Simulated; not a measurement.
# Layer-resolved density of states of Na/Cr(100)

The density of states of Na/Cr(100), projected onto the atoms of each layer (PBE, 5 × 5 k-points in the plane). Symbols along the top name the layers, the dashed line is the Fermi level. The brightest or darkest 1 % of values share one colour.

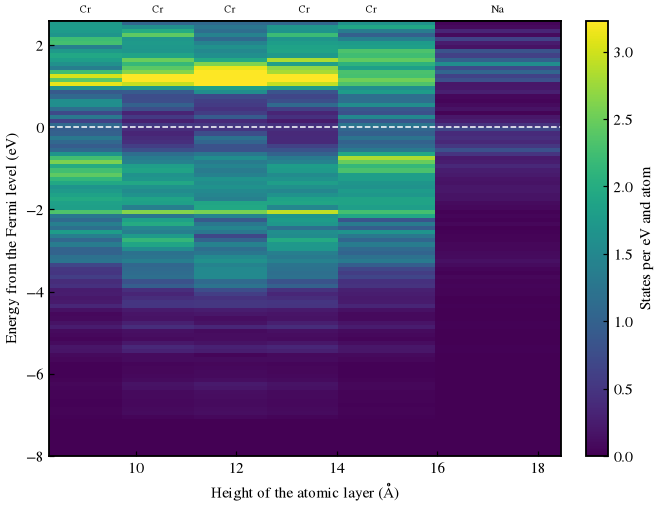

Within 1 eV of the Fermi level the Cr layer at 14.7 Å has the most states, 1.43 per eV and atom, and the Na layer at 17.2 Å (one atom a cell, where full layers have four) the fewest, 0.32. There is one Na atom to 33.2 Å² of surface. Na sits on the upper face alone, in hollows; whether it would rather sit elsewhere isn't told here. The lower face is bare. Only some of the empty bands were computed, so the map stops below the last of them and may lack states near its top.

Cost of the run (relaxation of atoms and DOS, PBE, spin-polarised, NaCr20, 21 atoms, k-mesh 5×5×1, cutoff 420 eV): 7.8 min of wall time on 4 threads of Arm Neoverse V1, shared host.
